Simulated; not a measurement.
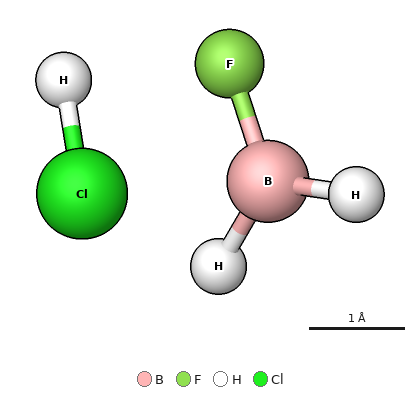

*The structure as given in the input (ball-and-stick view, seen at a tilt).*

Bond lengths as drawn: B–F 1.33 Å, B–H 1.21 Å and Cl–H 1.29 Å.

## Nudged elastic band of BH3ClF

The run: nudged elastic band of BH3ClF. Method and program: RKS PBE0/def2-SVP.

It belongs to a series of runs on one base structure; here: band between the two ends.

## The input
```yaml
crystal:
  periodic: [false, false, false]
  atoms:
    - { symbol: B, position_ang: [-0.006221, 0.273469, -0.036693] }
    - { symbol: F, position_ang: [-0.012803, 0.639881, 1.239429] }
    - { symbol: H, position_ang: [1.06452, 0.203528, -0.591737] }
    - { symbol: H, position_ang: [-1.074785, 0.136232, -0.583463] }
    - { symbol: Cl, position_ang: [0.088114, -2.490911, 0.825399] }
    - { symbol: H, position_ang: [0.078475, -1.8769, 1.958666] }
basis:
  gaussian: { orbitals: def2-SVP }
hamiltonian:
  xc: pbe0
neb:
  order_check: false
  images: 5
  f_tol: 0.05
  max_iterations: 60
  final_atoms:
    - { symbol: B, position_ang: [0.01575838, -0.40291479, -0.15670396] }
    - { symbol: F, position_ang: [0.00944796, 0.10344151, 1.7152208] }
    - { symbol: H, position_ang: [1.0571035, 0.10911791, -0.46596401] }
    - { symbol: H, position_ang: [-1.05972154, 0.0407321, -0.45460713] }
    - { symbol: Cl, position_ang: [0.0748204, -2.17692681, 0.16950998] }
    - { symbol: H, position_ang: [0.03989129, -0.78815093, 2.00414531] }
  initial_path:
    images:
      - { positions_ang: [[-0.006221, 0.273469, -0.036693], [-0.012803, 0.639881, 1.239429], [1.06452, 0.203528, -0.591737], [-1.074785, 0.136232, -0.583463], [0.088114, -2.490911, 0.825399], [0.078475, -1.8769, 1.958666]] }
      - { positions_ang: [[-0.00474341, 0.18443067, -0.02205236], [-0.00854914, 0.42102802, 1.38530906], [1.05237521, 0.14140254, -0.59074347], [-1.0608256, 0.0948108, -0.58453264], [0.09019094, -2.3440777, 0.77024091], [0.068852, -1.61229532, 1.8533795]] }
      - { positions_ang: [[-0.00326582, 0.09539234, -0.00741172], [-0.00429529, 0.20217503, 1.53118912], [1.04023042, 0.07927707, -0.58974994], [-1.0468662, 0.05338961, -0.58560228], [0.09226788, -2.19724441, 0.71508282], [0.059229, -1.34769065, 1.748093]] }
      - { positions_ang: [[-0.00178822, 0.00635401, 0.00722892], [-4.143e-05, -0.01667795, 1.67706918], [1.02808563, 0.01715161, -0.5887564], [-1.0329068, 0.01196841, -0.58667192], [0.09434481, -2.05041111, 0.65992473], [0.04960601, -1.08308597, 1.6428065]] }
      - { positions_ang: [[0.00406065, -0.13006892, -0.04741537], [0.0031217, 0.02336187, 1.68978638], [1.03775825, 0.04780705, -0.5478256], [-1.04184504, 0.02155631, -0.54265032], [0.08783668, -2.09258301, 0.49645315], [0.04636777, -0.98477429, 1.76325277]] }
      - { positions_ang: [[0.00990951, -0.26649185, -0.10205967], [0.00628483, 0.06340169, 1.70250359], [1.04743088, 0.07846248, -0.50689481], [-1.05078329, 0.0311442, -0.49862872], [0.08132854, -2.13475491, 0.33298157], [0.04312953, -0.88646261, 1.88369904]] }
      - { positions_ang: [[0.01575838, -0.40291479, -0.15670396], [0.00944796, 0.10344151, 1.7152208], [1.0571035, 0.10911791, -0.46596401], [-1.05972154, 0.0407321, -0.45460713], [0.0748204, -2.17692681, 0.16950998], [0.03989129, -0.78815093, 2.00414531]] }
```

Machine: 1 thread of Arm Neoverse V1, 24 GiB of memory available, shared host.

Launched with:
```bash
dft run input.yaml --threads 1 --pin off --max-ram 2048MiB --backend cpu --events-out ev --progress --plain --runs-dir out
```

## The program's output
```
Engine: dft, aarch64-unknown-linux-gnu
Functional definition: PBE0
  parameter a = 0.25
  parameter kappa = 0.804
  parameter beta = 0.06672455060314922
  exchange = (1 - a)*pbe_x(kappa = kappa, mu = beta*pi^2/3) + a*exact_x
  correlation = pbe_c(beta = beta)
642 factors; integrals over basis functions are off by at most 4.8e-4 eV
mean field evaluation 1: about -15950.3425 eV, gradient 2.2e1 eV
mean field evaluation 2: about -15950.0946 eV, gradient 2.8e1 eV
mean field evaluation 4: about -15951.1945 eV, gradient 5.5e-1 eV
mean field evaluation 8: about -15951.2261 eV, gradient 4.3e-2 eV
mean field -15951.22609871 eV, -586.1967469980 hartree, gradient 7.8e-5 eV, S^2 0.000000; 0 other end points of the search recorded, 0 dependent functions left out
the calculation of the forces begins
reference -15951.22611984 eV, -586.1967477747 hartree; 17, 17 occupied and 44, 44 virtual orbitals, 642 factors
644 factors; integrals over basis functions are off by at most 1.4e-3 eV
mean field evaluation 16: about -15949.6014 eV, gradient 2.7e1 eV
mean field -15950.76868313 eV, -586.1799372857 hartree, gradient 1.4e-5 eV, S^2 0.000000; 0 other end points of the search recorded, 0 dependent functions left out
[... from here on the field's lines of each further geometry are left out, up to the last ...]
NEB iter   1: max|band force component| = 5.512e0 eV/Å  barrier→ = 1.9620 eV  barrier← = 1.5046 eV  Δτ_max = 0.1981 Å  (169 SCF iters)
NEB iter   2: max|band force component| = 2.965e0 eV/Å  barrier→ = 1.0090 eV  barrier← = 0.5516 eV  Δτ_max = 0.1344 Å  (151 SCF iters)
NEB iter   3: max|band force component| = 1.641e0 eV/Å  barrier→ = 0.8023 eV  barrier← = 0.3449 eV  Δτ_max = 0.0683 Å  (139 SCF iters)
NEB iter   4: max|band force component| = 9.085e-1 eV/Å  barrier→ = 0.7848 eV  barrier← = 0.3274 eV  Δτ_max = 0.0666 Å  (141 SCF iters)
NEB iter   5: max|band force component| = 5.448e-1 eV/Å  barrier→ = 0.7647 eV  barrier← = 0.3073 eV  Δτ_max = 0.0347 Å  (143 SCF iters)
NEB iter   6: max|band force component| = 2.284e-1 eV/Å  barrier→ = 0.7497 eV  barrier← = 0.2922 eV  CI = image 4  Δτ_max = 0.0281 Å  (139 SCF iters)
NEB iter   7: max|band force component| = 1.456e-1 eV/Å  barrier→ = 0.7510 eV  barrier← = 0.2936 eV  CI = image 4  Δτ_max = 0.0128 Å  (134 SCF iters)
the calculation of the forces begins
reference -15950.69099351 eV, -586.1770822449 hartree; 17, 17 occupied and 44, 44 virtual orbitals, 644 factors
642 factors; integrals over basis functions are off by at most 1.8e-3 eV
mean field evaluation 416: about -15950.4760 eV, gradient 1.4e-5 eV
mean field -15950.47604680 eV, -586.1691830990 hartree, gradient 1.0e-5 eV, S^2 0.000000; 1 other end points of the search recorded, 0 dependent functions left out
the calculation of the forces begins
reference -15950.47606632 eV, -586.1691838163 hartree; 17, 17 occupied and 44, 44 virtual orbitals, 642 factors
NEB iter   8: max|band force component| = 4.417e-2 eV/Å  barrier→ = 0.7501 eV  barrier← = 0.2926 eV  CI = image 4  Δτ_max = 0.0000 Å  (243 SCF iters)
```

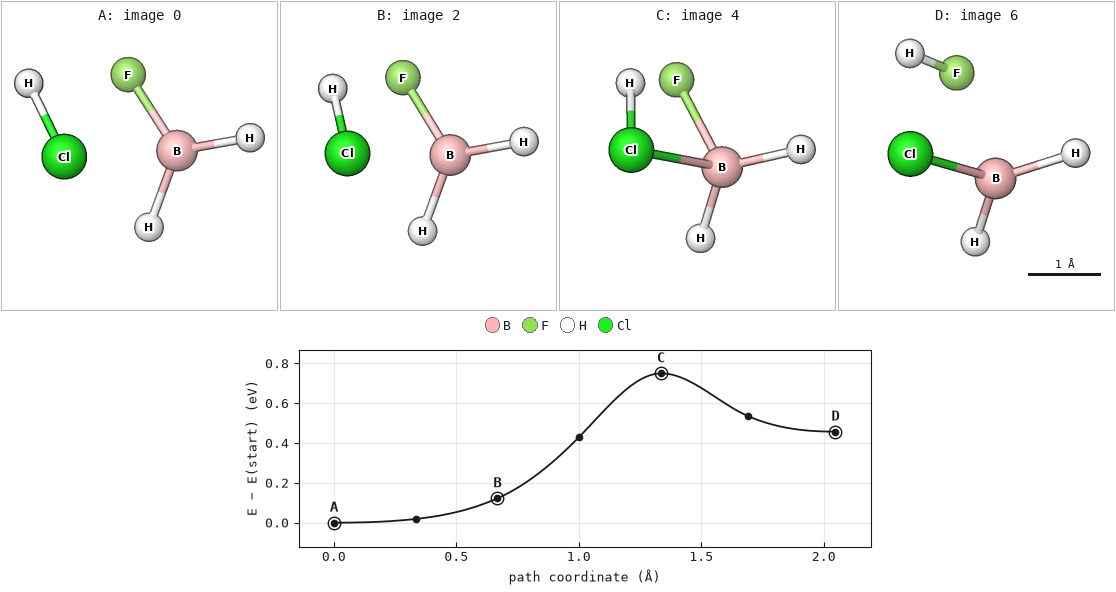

*Images of the last band (counted from 0; ball-and-stick, seen at a tilt) above the energy along the path; the line is a cubic interpolation that uses the forces.*

The highest image is number 4, 0.750 eV above the start and 0.293 eV above the end (the climbing image); the end lies 0.457 eV above the start. The path is 2.05 Å long. The band converged in 8 iterations.

```
Total energy: -15950.47606632 eV, -586.1691838163 hartree
Atom 0 at     0.010874    -0.191828     0.038436 Å, force    -0.007794     0.037194     0.032478 eV/Å
Atom 1 at     0.011359     0.141287     1.534163 Å, force    -0.003153    -0.036609    -0.041157 eV/Å
Atom 2 at     1.060863     0.100070    -0.464982 Å, force     0.000090    -0.010689    -0.008382 eV/Å
Atom 3 at    -1.061345     0.037230    -0.451350 Å, force     0.008669    -0.008965    -0.002748 eV/Å
Atom 4 at     0.070717    -2.151165     0.549516 Å, force    -0.000335     0.016757    -0.000903 eV/Å
Atom 5 at     0.044832    -1.050295     1.605819 Å, force     0.002522     0.002313     0.020711 eV/Å
Dipole moment:     0.003295    -0.084413     0.162283 e Å
this run last wrote the band of iteration 8 to [file]
```

## The last band as extended XYZ (Å, eV, eV/Å)
```
6
Properties=species:S:1:pos:R:3:forces:R:3 image=0 energy=-15951.22610
B    -0.0062    0.2735   -0.0367   -0.0012   0.0026   0.0210
F    -0.0128    0.6399    1.2394    0.0002  -0.0007  -0.0090
H     1.0645    0.2035   -0.5917   -0.0083   0.0005  -0.0071
H    -1.0748    0.1362   -0.5835    0.0096   0.0003  -0.0063
Cl    0.0881   -2.4909    0.8254   -0.0003   0.0144   0.0295
H     0.0785   -1.8769    1.9587    0.0001  -0.0171  -0.0281
6
Properties=species:S:1:pos:R:3:forces:R:3 image=1 energy=-15951.20752
B    -0.0028    0.2038    0.0082   -0.0027   0.0428  -0.0168
F    -0.0060    0.5374    1.2997   -0.0011   0.0410  -0.0267
H     1.0657    0.1571   -0.5503    0.0002   0.0258  -0.0158
H    -1.0730    0.0865   -0.5367   -0.0007   0.0245  -0.0162
Cl    0.0911   -2.4532    0.7929    0.0006  -0.0497   0.0234
H     0.0623   -1.6462    1.7978    0.0038  -0.0844   0.0521
6
Properties=species:S:1:pos:R:3:forces:R:3 image=2 energy=-15951.10392
B     0.0027    0.1038    0.0548   -0.0200   0.2504  -0.0339
F    -0.0004    0.4308    1.3650   -0.0037   0.2202  -0.1121
H     1.0680    0.1064   -0.5070    0.0144   0.0382  -0.0280
H    -1.0683    0.0304   -0.4917   -0.0111   0.0430  -0.0314
Cl    0.0828   -2.3368    0.7236    0.0092  -0.2220   0.0937
H     0.0525   -1.4494    1.6669    0.0112  -0.3297   0.1116
6
Properties=species:S:1:pos:R:3:forces:R:3 image=3 energy=-15950.79550
B     0.0080   -0.0436    0.0709   -0.0183   0.6406   0.1905
F     0.0084    0.2953    1.4357   -0.0241   0.4978  -0.3554
H     1.0667    0.0776   -0.4846    0.0325  -0.0243  -0.0550
H    -1.0631    0.0154   -0.4715   -0.0228  -0.0201  -0.0424
Cl    0.0705   -2.2070    0.6599    0.0072  -0.2343   0.3177
H     0.0467   -1.2524    1.6012    0.0255  -0.8597  -0.0555
6
Properties=species:S:1:pos:R:3:forces:R:3 image=4 energy=-15950.47605
B     0.0109   -0.1918    0.0384   -0.0078   0.0372   0.0325
F     0.0114    0.1413    1.5342   -0.0032  -0.0366  -0.0412
H     1.0609    0.1001   -0.4650    0.0001  -0.0107  -0.0084
H    -1.0613    0.0372   -0.4513    0.0087  -0.0090  -0.0027
Cl    0.0707   -2.1512    0.5495   -0.0003   0.0168  -0.0009
H     0.0448   -1.0503    1.6058    0.0025   0.0023   0.0207
6
Properties=species:S:1:pos:R:3:forces:R:3 image=5 energy=-15950.69097
B     0.0140   -0.3240   -0.0505    0.0040  -0.2149  -0.1281
F     0.0095    0.0841    1.6244    0.0019  -0.1127   0.1332
H     1.0574    0.1142   -0.4515   -0.0068   0.0013   0.0047
H    -1.0584    0.0474   -0.4431    0.0119   0.0006   0.0112
Cl    0.0736   -2.1523    0.3608   -0.0014   0.0015  -0.2598
H     0.0412   -0.8841    1.7715   -0.0095   0.3242   0.2388
6
Properties=species:S:1:pos:R:3:forces:R:3 image=6 energy=-15950.76868
B     0.0158   -0.4029   -0.1567    0.0001  -0.0043   0.0029
F     0.0094    0.1034    1.7152   -0.0003   0.0087  -0.0022
H     1.0571    0.1091   -0.4660    0.0000   0.0036  -0.0018
H    -1.0597    0.0407   -0.4546   -0.0002   0.0035  -0.0018
Cl    0.0748   -2.1769    0.1695    0.0001  -0.0023   0.0020
H     0.0399   -0.7882    2.0041    0.0003  -0.0093   0.0008
```

## Summary

| quantity | value |
| --- | --- |
| outcome | converged |
| highest image above the start | 0.750 eV |
| highest image above the end | 0.293 eV |
| wall time | 67 s |
| peak memory | 0.11 GiB |

Whether the highest image is a saddle point, and of what order, was not checked.
